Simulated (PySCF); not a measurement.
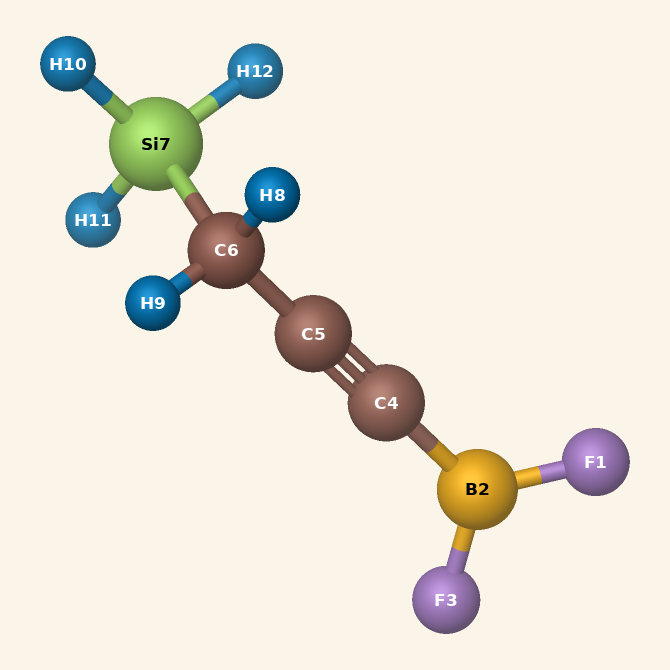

Computed geometry: GFN2-xTB optimisation. No frequency run is at hand to confirm it as a minimum. Properties computed with B3LYP/pcJ-1 indirect spin-spin coupling, non-relativistic, gas phase (PySCF 2.14.0). Isotopes: 11B, 13C, 19F, 1H, 29Si.

Give the spin–spin coupling constants of these pairs, with the number of bonds between them: F1/B2, C6/Si7, Si7/H10, Si7/H12, Si7/H8, Si7/H9, F1/C5, B2/C6, F3/C5, C4/Si7.

```json
{"pair": "F1, B2", "bonds apart": "1", "J (Hz)": "−100.6"}
{"pair": "C6, Si7", "bonds apart": "1", "J (Hz)": "−39.8"}
{"pair": "Si7, H10", "bonds apart": "1", "J (Hz)": "−211.6"}
{"pair": "Si7, H12", "bonds apart": "1", "J (Hz)": "−228.1"}
{"pair": "Si7, H8", "bonds apart": "2", "J (Hz)": "8.2"}
{"pair": "Si7, H9", "bonds apart": "2", "J (Hz)": "8.1"}
{"pair": "F1, C5", "bonds apart": "3", "J (Hz)": "14.1"}
{"pair": "B2, C6", "bonds apart": "3", "J (Hz)": "2.2"}
{"pair": "F3, C5", "bonds apart": "3", "J (Hz)": "14.1"}
{"pair": "C4, Si7", "bonds apart": "3", "J (Hz)": "−2.6"}
```

Density functionals are unreliable for couplings to fluorine, so those rows may be far off.

The geometry is semi-empirical. Around B, Si such bond lengths and angles can be off by a tenth of an ångström or more and by several degrees, and values that hang on the shape move with them.

Timing: the B3LYP/pcJ-1 indirect spin-spin coupling run behind this (12 atoms in its input) took 2.9 min of wall time on one thread of Intel Xeon at 2.5 GHz, with a peak memory of 0.95 GiB. The host was shared with other jobs.
